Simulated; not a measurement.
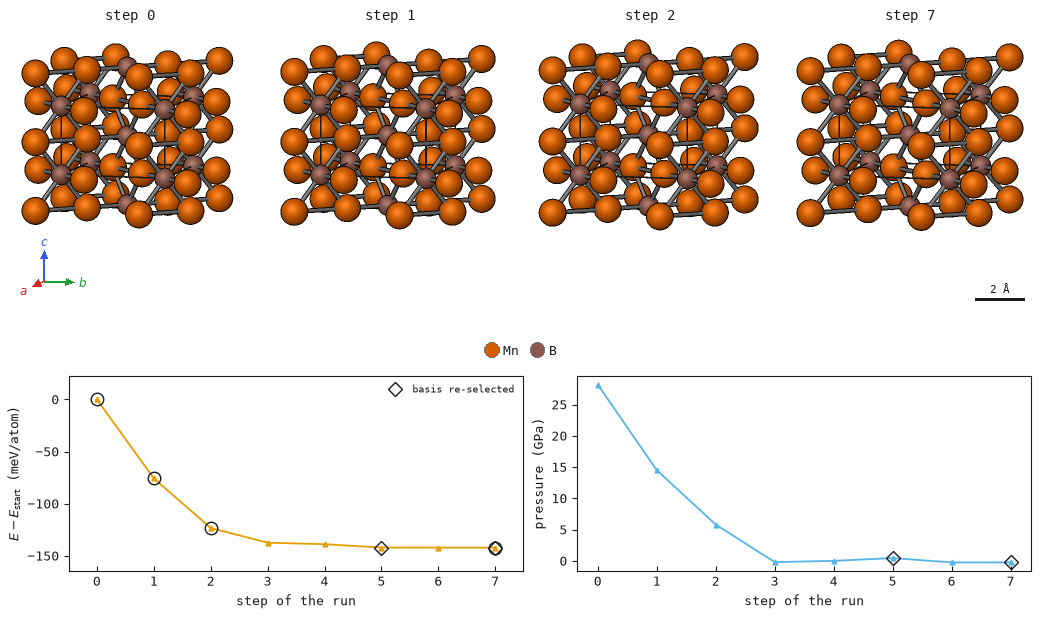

Frames of a relaxation of crystalline Mn2B (built on the rutile_136 type) (coarse preliminary run), marked on the history of the run. Style: ball-and-stick. Shown: the cell of the calculation, slightly off an axis.

Case: rutile type (P4_2/mnm, No. 136).

The calculation used an electronic-structure code, DFT PBE, scalar-relativistic, plane waves, PAW. Settings: plane-wave cutoff 420 eV; k-point mesh 4 × 4 × 6; occupations gaussian; smearing width 0.1 eV; collinear spin; cell and atoms relaxed; force threshold 0.04 eV/Å; at most 70 steps.

What happens along the run?

Answer. The largest moves relative to the cell, 0.058 Å, are those of Mn atoms. B stays in place. Cell: a = b 4.471 → 4.781 Å (+6.9 %), c 2.879 → 2.975 Å (+3.3 %). Volume +18.2 %. Some distances before and after: Mn–Mn 2.453 → 2.739 Å, Mn–Mn 2.706 → 2.852 Å, B–Mn 1.891 → 2.022 Å, B–Mn 1.935 → 2.011 Å. Bond angles that change, for instance: B–Mn–B 99.1° → 94.7°, Mn–B–Mn 99.1° → 94.7°, Mn–B–Mn 80.9° → 85.3°. The space group stays P4_2/mnm (No. 136). The energy falls by 142 meV per atom in 5 accepted moves (7 points after the start). Largest force component: 1.2 eV/Å at the start, 0.0022 eV/Å at the end. Pressure: 28.19 GPa at the start and −0.25 GPa at the end. At 2 points the geometry stayed and the basis and grid were re-selected for the new cell (energy shift of 3.2 meV per atom at most each time). Cost: 70 s on 1 thread of Intel(R) Xeon(R) Platinum 8488C (Sapphire Rapids), on a shared host, peak memory 0.44 GiB. From step 0 to 1: volume +5.1 %, energy −75.7 meV per atom. From step 1 to 2: Mn atoms move most (0.03 Å), volume +5.6 %, energy −47.5 meV per atom. From step 2 to 7: volume +6.5 %, energy −18.9 meV per atom.

```json
{"step": "0", "E − E(0), meV/atom": "0.00", "largest force component, eV/Å": "1.1823", "pressure, GPa": "28.19", "volume, Å³/atom": "9.591", "note": ""}
{"step": "1", "E − E(0), meV/atom": "-75.74", "largest force component, eV/Å": "0.7680", "pressure, GPa": "14.51", "volume, Å³/atom": "10.079", "note": ""}
{"step": "2", "E − E(0), meV/atom": "-123.28", "largest force component, eV/Å": "0.1691", "pressure, GPa": "5.81", "volume, Å³/atom": "10.642", "note": ""}
{"step": "3", "E − E(0), meV/atom": "-137.40", "largest force component, eV/Å": "0.1913", "pressure, GPa": "-0.19", "volume, Å³/atom": "11.253", "note": ""}
{"step": "4", "E − E(0), meV/atom": "-138.88", "largest force component, eV/Å": "0.0077", "pressure, GPa": "0.01", "volume, Å³/atom": "11.273", "note": ""}
{"step": "5", "E − E(0), meV/atom": "-142.09", "largest force component, eV/Å": "0.0081", "pressure, GPa": "0.45", "volume, Å³/atom": "11.273", "note": "same geometry, new basis"}
{"step": "6", "E − E(0), meV/atom": "-142.10", "largest force component, eV/Å": "0.0022", "pressure, GPa": "-0.24", "volume, Å³/atom": "11.334", "note": ""}
{"step": "7", "E − E(0), meV/atom": "-142.15", "largest force component, eV/Å": "0.0022", "pressure, GPa": "-0.25", "volume, Å³/atom": "11.334", "note": "same geometry, new basis"}
```
